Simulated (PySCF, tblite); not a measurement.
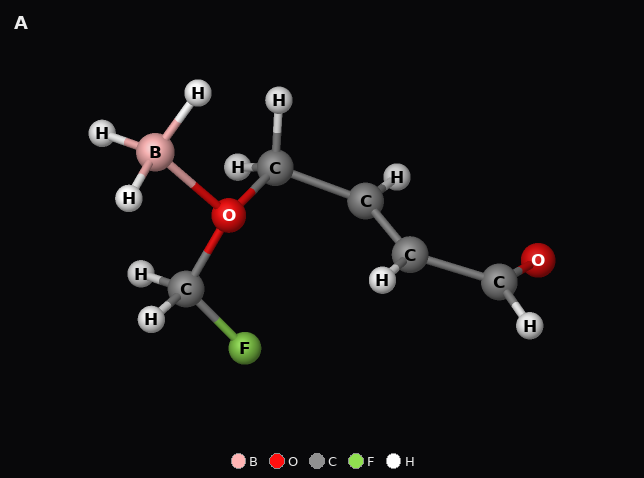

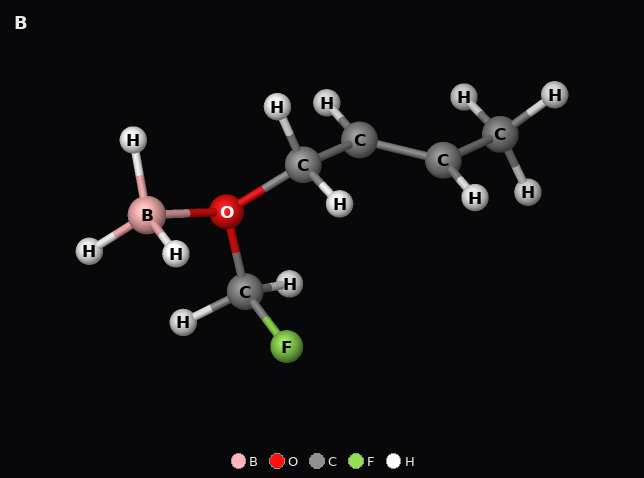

Two related species, optimised with GFN2-xTB; properties computed with PySCF 2.14.0. Both: charge 0, singlet.

Identify both.

Answer. A is C5H10BFO2 ([BH3-][O+](CF)C/C=C/C=O), B is C5H12BFO ([BH3-][O+](CF)C/C=C/C).

Compare them. With PBE0/pcSseg-1: dipole moment (D), HOMO–LUMO gap (eV), HOMO energy (Kohn–Sham orbital) (eV), shielding of B (ppm), Hirshfeld charge of B (e), IAO charge of B (e). With GFN2-xTB: mean B–H length (Å), mean B–O length (Å).

| quantity | A | B |
| --- | --- | --- |
| dipole moment (D) | 1.68 | 5.76 |
| HOMO–LUMO gap (eV) | 5.54 | 7.49 |
| HOMO energy (Kohn–Sham orbital) (eV) | −7.74 | −7.99 |
| shielding of B (ppm) | 97.9 | 96.5 |
| Hirshfeld charge of B (e) | −0.05 | −0.06 |
| IAO charge of B (e) | −0.30 | −0.30 |
| mean B–H length (Å) | 1.184 | 1.185 |
| mean B–O length (Å) | 1.692 | 1.688 |

Each is one conformer, and GFN2-xTB frequency runs at these geometries show minima.

The geometry is semi-empirical. Around B such bond lengths and angles can be off by a tenth of an ångström or more and by several degrees, and values that hang on the shape move with them.

Wall time of the runs with 19 to 20 atoms in the input: PBE0/pcSseg-1 NMR shielding in PySCF (2 runs), 46 to 63 s each. They ran on one thread of Intel Xeon. Each time covers all that its run computed. The hosts were shared with other jobs.
